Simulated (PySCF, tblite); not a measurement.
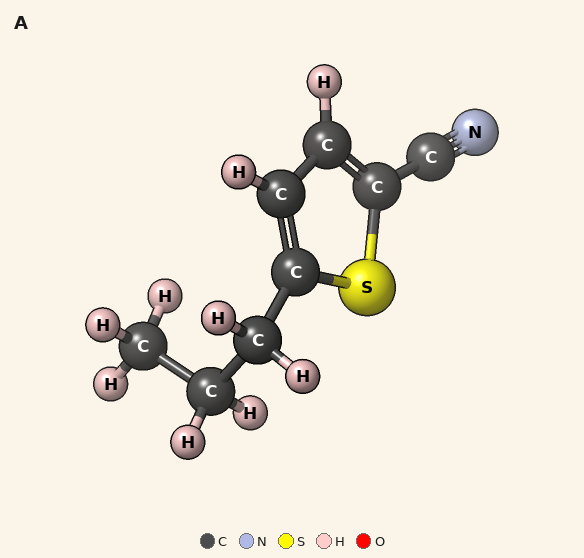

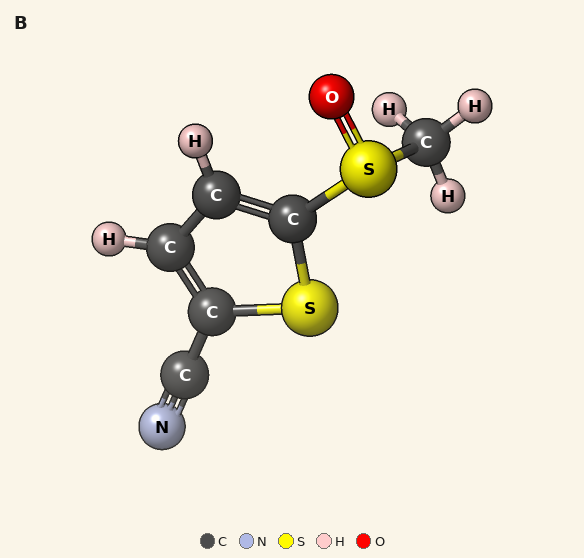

Two related species, optimised with GFN2-xTB; properties computed with PySCF 2.14.0. Both: charge 0, singlet.

Question. Identify both.

Answer. A is C8H9NS (CCCc1ccc(C#N)s1), B is C6H5NOS2 (C[S@@](=O)c1ccc(C#N)s1).

Compare them. With PBE0/pcSseg-1: dipole moment (D), HOMO–LUMO gap (eV), HOMO energy (Kohn–Sham orbital) (eV), shielding of N (ppm), Hirshfeld charge of N (e), IAO charge of N (e). With GFN2-xTB: mean N–C length (Å).

| quantity | A | B |
| --- | --- | --- |
| dipole moment (D) | 5.56 | 2.79 |
| HOMO–LUMO gap (eV) | 5.48 | 5.02 |
| HOMO energy (Kohn–Sham orbital) (eV) | −7.16 | −7.28 |
| shielding of N (ppm) | −58.4 | −64.7 |
| Hirshfeld charge of N (e) | −0.22 | −0.21 |
| IAO charge of N (e) | −0.24 | −0.23 |
| mean N–C length (Å) | 1.148 | 1.148 |

Each is one conformer, and GFN2-xTB frequency runs at these geometries show minima.

Wall time of the runs with 15 to 19 atoms in the input: PBE0/pcSseg-1 NMR shielding in PySCF (2 runs), 1.9 to 2.2 min each. They ran on one thread of Intel Xeon at 2.5 GHz. Each time covers all that its run computed. The hosts were shared with other jobs.
